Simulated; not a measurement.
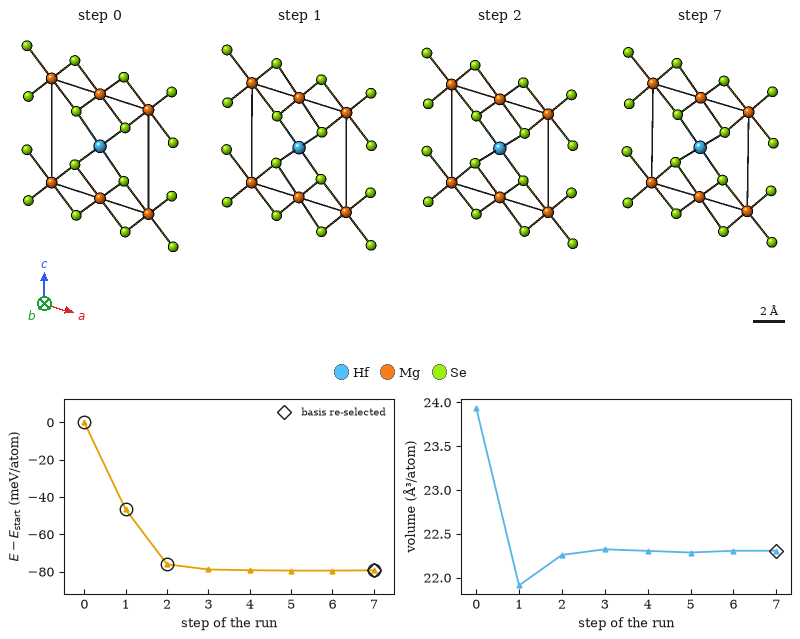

Frames of a relaxation of a crystal of HfMg2Se4 (built on the CaY2Te4-10 type type), marked on the history of the run. The picture is a ball-and-stick view of the cell of the calculation, seen along the b axis.

Level of theory: DFT, PBEsol, plane waves, PAW.

Input
```yaml
crystal:
  lattice:
    - [6.65540368, 0.0, 0.0]
    - [0.0, 3.89123625, 0.0]
    - [-2.10338398, 0.0, 6.47111894]
  atoms:
    - { symbol: Hf, position: [0.5, 0.0, 0.5] }
    - { symbol: Mg, position: [0.0, 0.0, 0.0] }
    - { symbol: Mg, position: [0.5, 0.5, 0.0] }
    - { symbol: Se, position: [0.75960116, 0.5, 0.75487703] }
    - { symbol: Se, position: [0.2547378, 0.0, 0.7622078] }
    - { symbol: Se, position: [0.24039884, 0.5, 0.24512297] }
    - { symbol: Se, position: [0.7452622, 0.0, 0.2377922] }
kpoints:
  mp_grid: { grid: [4, 6, 4] }
hamiltonian:
  xc: pbesol
scf:
  occupations: { method: fermi_dirac, width: 0.03 }
relax:
  f_tol: 0.01
  cell: {}
  max_steps: 120
```

Run as
```bash
dft run input.yaml --threads 4 --pin off --max-ram 4608MiB --backend cpu --events-out ev --progress --plain --runs-dir out
```

### What happens along the run?

The energy falls by 79.2 meV per atom in 6 accepted moves (7 points after the start). The largest force component goes from 1.2 to 0.0043 eV/Å. Pressure: −5.49 GPa at the start and −0.01 GPa at the end. The SCF was repeated once at an unchanged geometry on a basis and grid sized afresh for the cell, which shifted the energy by 0.2 meV per atom at most. The largest moves relative to the cell, 0.19 Å, are those of Se4 and Se6. Se6 goes roughly along +c. Mg and Hf stay in place. The volume changes by −6.8 %, with a 6.655 → 6.523 Å (−2.0 %), b 3.891 → 3.841 Å (−1.3 %), c 6.804 → 6.478 Å (−4.8 %), β 108.0° → 105.8°. Some distances before and after: Hf1–Se5 2.766 → 2.593 Å, Hf1–Se4 2.815 → 2.691 Å, Mg2–Se5 2.681 → 2.596 Å, Mg2–Se4 2.734 → 2.807 Å. Among the angles between lasting bonds that change: Hf1–Se6–Mg2 178.0° → 172.9°, Se4–Mg2–Se6 89.3° → 93.7°, Se4–Mg2–Se4 90.7° → 86.3°. The space group stays P2/m (No. 10). Cost: 68 s on 4 threads of Arm Neoverse V1, with other jobs on the host, peak memory 0.79 GiB. Energy changes below include the shifts from bases selected anew. From step 0 to 1: Se atoms move most (0.19 Å), volume −8.5 %, energy −46.6 meV per atom. From step 1 to 2: Se atoms move most (0.10 Å), volume +1.6 %, energy −29.4 meV per atom. From step 2 to 7: Se atoms move most (0.04 Å), volume +0.2 %, energy −3.2 meV per atom.
